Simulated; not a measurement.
**Run report: Zr2O, geometry relaxation**

System: Zr2O (P1, 6 atoms in the cell).
Method: DFT r2SCAN, scalar-relativistic, plane waves, PAW.

The structure was made by swapping elements on the sites of another compound; it need not be a known phase. The run did not end well. It belongs to a series of runs on one base structure; here: cubic Laves (C15) type (Fd-3m, No. 227); cell x1, atoms moved at random (sigma 0.05 Å) and cell strained at random (1.5 %), then relaxed without symmetry. Figures and captions count atoms from 1; the log counts them from 0 in places.

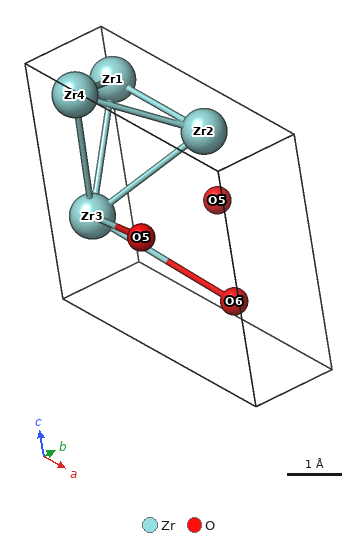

**Figure 1.** The input geometry (ball-and-stick view of the cell of the calculation, set on other vectors, seen slightly off an axis; atoms are numbered from 1 in the order of the input). An atom can appear more than once, as a periodic image.

What the run reported

| quantity | value |
| --- | --- |
| outcome | stopped at the time limit |
| space group (tolerance 0.01 Å) | P1 (1) |
| hardware | 1 thread of Arm Neoverse V2, 24 GiB of memory available, shared host |
| wall time | 3 min |
| peak memory | 0.83 GiB |

Diagnosis

The run was cut off by its time limit, so the output is incomplete.

Input file
```yaml
crystal:
  lattice:
    - [-0.045765158, 3.8050918191, 3.7157776776]
    - [3.8495912032, -0.0551700963, 3.7251826158]
    - [3.8949173065, 3.8598228606, -0.1004961996]
  atoms:
    - { symbol: Zr, position: [0.1376695599, 0.134702863, 0.1220036607] }
    - { symbol: Zr, position: [0.6117725554, 0.1359428805, 0.124555577] }
    - { symbol: Zr, position: [0.1267168024, 0.1188946876, 0.6299341726] }
    - { symbol: Zr, position: [0.1365995344, 0.6335720795, 0.1106661969] }
    - { symbol: O, position: [0.5004393443, 0.485065231, 0.5102203052] }
    - { symbol: O, position: [0.7368022036, 0.7418222584, 0.7526200877] }
basis:
  ecutwfc: 500
kpoints:
  mp_grid: { grid: [6, 6, 6] }
hamiltonian:
  xc: r2scan
scf:
  occupations: { method: gaussian, width: 0.1 }
output:
  forces: true
  stress: true
  eigenvalues: true
relax:
  adjacent_minimum: "off"
  f_tol: 0.015
  max_steps: 120
  cell: { stress_tol: 0.15 }
```

Launched with:
```bash
dft run input.yaml --threads 1 --pin off --max-ram 3072MiB --backend cpu --events-out ev --progress --plain --runs-dir out
```

What the program printed
```
Engine: dft, aarch64-unknown-linux-gnu
Pseudopotentials: kind: paw
Pseudopotential: Zr, paw, valence charge 12, recommended cutoff 500 eV (meta_gga), Zr.paw
Pseudopotential: O, paw, valence charge 6, recommended cutoff 500 eV (meta_gga), O.paw
Functional definition: r2SCAN
  parameter k0 = 0.174
  parameter k1 = 0.065
  parameter a1 = 4.9479
  exchange = r2scan_x(k0 = k0, k1 = k1, a1 = a1)
  correlation = r2scan_c
Crystal: 6 atoms, lattice volume = 113.349 Å³
Basis set: ecut = 500 eV, 2847 PW (Γ), exchange–correlation on 160×160×160 points (64 copies of the dense FFT grid, shifted against one another)
Bands: 36, of which v1, the nominal top of the filled ones, is band 30 counted from 1 (29 counted from 0)
Symmetry: 1 space group operations
Space group: P1 (ITA 1), of the structure as read, at distance tolerance 4.8e-5 Å
k-points: 112 of 216 (time reversal used)
Non-local potential: Zr, projectors of the file, l = 0: 3, l = 1: 2, l = 2: 2, l = 3: 2
Non-local potential: O, projectors of the file, l = 0: 2, l = 1: 2, l = 2: 1
PAW form: soft (Blöchl's): semilocal exchange-correlation on the pseudo side does not see the compensation charge
PAW frozen core: Zr, regenerated for the run's functional (the file was generated under x = pbe(κ = 0.804, μ = 0.2195149727645171), c = pbe(β = 0.06672455060314922))
PAW frozen core: O, regenerated for the run's functional (the file was generated under x = pbe(κ = 0.804, μ = 0.2195149727645171), c = pbe(β = 0.06672455060314922))
PAW one-centre angular grid: Zr, 590 points (default); XC on 160 Gauss nodes
PAW one-centre angular grid: O, 302 points (default); XC on 160 Gauss nodes
Initial density: superposition of atomic densities (neutral atoms: chi_scale 0, normalization atom), corrected by the library's trained network
Initial wavefunctions: pseudopotential atomic-orbital guess
Functional: x = r2scan, c = r2scan; τ floored in thin density (d = 2e-4 eV/Å³)
SCF iter   1: F=—  HF=-17906.730559 eV  |F-HF|=—  |Δ(HF+E_count)|=         —  Δρ=1.51e-2  dr2=4.25e-1  dr2_τ=1.24e-1  ethr=1.77e-3  ⟨swp⟩=4.9  Hψ=14711  notcnv=0
preconditioner: auto → Kerker (q_TF=auto, 2.454 Å⁻¹)  [metal: Δε(μ)=0.008 eV  Ē_g=3.642 eV  σ=0.100 eV  W_gap=0.05  n_scr=26 (ndim 8)  ℏωp=17.1 eV  f_vac=0.000  D(μ)=7.77/eV (n_scr^D=68)]
SCF iter   2: F=—  HF=-17906.826792 eV  |F-HF|=—  |Δ(HF+E_count)|=   9.62e-2  Δρ=1.06e-2  dr2=6.38e-2  dr2_τ=1.88e-2  ethr=7.09e-4  ⟨swp⟩=2.8  Hψ=6871  notcnv=0  defer=98
SCF iter   3: F=—  HF=-17906.836478 eV  |F-HF|=—  |Δ(HF+E_count)|=   9.69e-3  Δρ=5.02e-3  dr2=4.46e-2  dr2_τ=2.36e-3  ethr=1.06e-4  ⟨swp⟩=2.0  Hψ=5635  notcnv=0  defer=98
SCF iter   4: F=—  HF=-17906.837691 eV  |F-HF|=—  |Δ(HF+E_count)|=   1.21e-3  Δρ=1.68e-3  dr2=2.59e-3  dr2_τ=2.75e-4  ethr=7.43e-5  ⟨swp⟩=2.0  Hψ=5112  notcnv=0  defer=98
SCF iter   5: F=—  HF=-17906.838119 eV  |F-HF|=—  |Δ(HF+E_count)|=   4.28e-4  Δρ=8.32e-4  dr2=8.92e-4  dr2_τ=8.75e-5  ethr=4.32e-6  ⟨swp⟩=2.0  Hψ=5392  notcnv=0  defer=98
SCF iter   6: F=—  HF=-17906.838249 eV  |F-HF|=—  |Δ(HF+E_count)|=   1.30e-4  Δρ=6.43e-4  dr2=5.43e-4  dr2_τ=5.54e-5  ethr=1.49e-6  ⟨swp⟩=2.0  Hψ=5378  notcnv=0  defer=98
SCF iter   7: F=—  HF=-17906.838228 eV  |F-HF|=—  |Δ(HF+E_count)|=   2.11e-5  Δρ=1.27e-4  dr2=2.09e-5  dr2_τ=1.04e-6  ethr=9.06e-7  ⟨swp⟩=2.0  Hψ=4711  notcnv=0  defer=98
SCF iter   8: F=—  HF=-17906.838239 eV  |F-HF|=—  |Δ(HF+E_count)|=   1.07e-5  Δρ=4.74e-5  dr2=3.57e-6  dr2_τ=5.82e-7  ethr=3.48e-8  ⟨swp⟩=2.0  Hψ=5427  notcnv=0  defer=98
SCF iter   9: F=—  HF=-17906.838240 eV  |F-HF|=—  |Δ(HF+E_count)|=   1.13e-6  Δρ=1.35e-5  dr2=1.56e-7  dr2_τ=2.26e-8  ethr=5.95e-9  ⟨swp⟩=2.0  Hψ=5306  notcnv=0  defer=98
SCF iter  10: F=-17906.838240 eV  HF=-17906.838240 eV  |F-HF|=2.29e-9  |Δ(HF+E_count)|=   2.14e-7  Δρ=3.33e-6  dr2=1.55e-8  dr2_τ=1.05e-9  ethr=1.67e-10  ⟨swp⟩=8.7  Hψ=16419  notcnv=0
SCF 1 converged in 10 iterations: F = -17906.838240 eV  dr2 = 1.55e-8
  greatest PAW one-centre occupation: 0.990 electrons in one spin orbital (limit 2), on the Zr atom at site 0 (counted from 0), in its partial waves of l = 0
relax step   1: F+E_penalty+E_count = -17906.83824033 eV  Δ(F+E_penalty+E_count) = +0.000e0 eV  max|allowed force component| = 1.183e0 eV/Å  Δτ_max = 0.0000 Å  P = +0.164 GPa  Ω = 113.349 Å³  (10 SCF iters, dr2 threshold 1.00e-7 eV, accepted)
Crystal: 6 atoms, lattice volume = 111.580 Å³
Basis set: ecut = 500 eV, 2831 PW (Γ), exchange–correlation on 160×160×160 points (64 copies of the dense FFT grid, shifted against one another)
Initial density: handed on by an earlier stage of this run
Initial wavefunctions: those handed on with the density
iter 1 solved again at ethr=2.02e-3 eV; its pass at ethr=3.10e-3 eV (dr2=1.21e0 eV) is discarded
SCF iter   1: F=—  HF=-17906.813187 eV  |F-HF|=—  |Δ(HF+E_count)|=         —  Δρ=3.40e-2  dr2=1.21e0  dr2_τ=5.03e0  ethr=2.02e-3  ⟨swp⟩=1.0  Hψ=22858  notcnv=0
preconditioner: auto → Kerker (q_TF=auto, 2.460 Å⁻¹)  [metal: Δε(μ)=0.004 eV  Ē_g=5.787 eV  σ=0.100 eV  W_gap=0.02  n_scr=26 (ndim 8)  ℏωp=18.6 eV  f_vac=0.000  D(μ)=7.06/eV (n_scr^D=62)]
SCF iter   2: F=—  HF=-17907.477981 eV  |F-HF|=—  |Δ(HF+E_count)|=   6.65e-1  Δρ=1.59e-2  dr2=2.66e-1  dr2_τ=2.45e-2  ethr=2.02e-3  ⟨swp⟩=2.2  Hψ=6294  notcnv=0
SCF iter   3: F=—  HF=-17907.470698 eV  |F-HF|=—  |Δ(HF+E_count)|=   7.28e-3  Δρ=1.15e-2  dr2=1.58e-1  dr2_τ=2.33e-2  ethr=4.43e-4  ⟨swp⟩=2.0  Hψ=6849  notcnv=0  defer=71
SCF iter   4: F=—  HF=-17907.452721 eV  |F-HF|=—  |Δ(HF+E_count)|=   1.80e-2  Δρ=2.46e-3  dr2=9.04e-3  dr2_τ=7.47e-4  ethr=2.63e-4  ⟨swp⟩=2.0  Hψ=6031  notcnv=0  defer=78
SCF iter   5: F=—  HF=-17907.453080 eV  |F-HF|=—  |Δ(HF+E_count)|=   3.59e-4  Δρ=1.14e-3  dr2=1.50e-3  dr2_τ=7.91e-5  ethr=1.51e-5  ⟨swp⟩=2.0  Hψ=5286  notcnv=0  defer=78
SCF iter   6: F=—  HF=-17907.453393 eV  |F-HF|=—  |Δ(HF+E_count)|=   3.13e-4  Δρ=6.46e-4  dr2=6.16e-4  dr2_τ=6.56e-5  ethr=2.49e-6  ⟨swp⟩=2.0  Hψ=5516  notcnv=0  defer=78
SCF iter   7: F=—  HF=-17907.453377 eV  |F-HF|=—  |Δ(HF+E_count)|=   1.59e-5  Δρ=4.23e-4  dr2=2.12e-4  dr2_τ=2.32e-5  ethr=1.03e-6  ⟨swp⟩=2.0  Hψ=5427  notcnv=0  defer=78
SCF iter   8: F=—  HF=-17907.453368 eV  |F-HF|=—  |Δ(HF+E_count)|=   9.23e-6  Δρ=1.06e-4  dr2=1.99e-5  dr2_τ=2.12e-6  ethr=3.54e-7  ⟨swp⟩=2.0  Hψ=5017  notcnv=0  defer=79
SCF iter   9: F=—  HF=-17907.453372 eV  |F-HF|=—  |Δ(HF+E_count)|=   4.17e-6  Δρ=3.78e-5  dr2=2.01e-6  dr2_τ=8.21e-8  ethr=3.32e-8  ⟨swp⟩=2.0  Hψ=5200  notcnv=0  defer=79
```

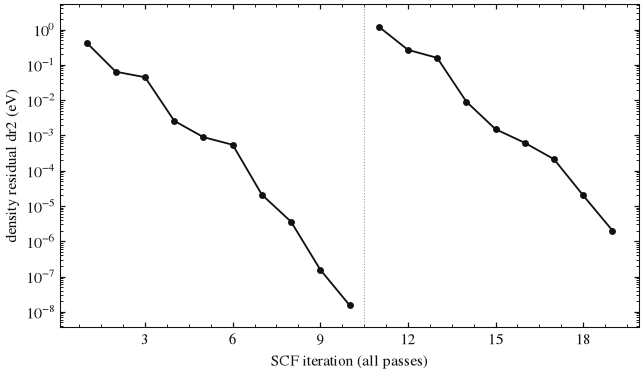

**Figure 2.** Convergence of the self-consistent field: density residual dr2 against the SCF iteration. Dotted lines part the SCF passes that the log prints in full.
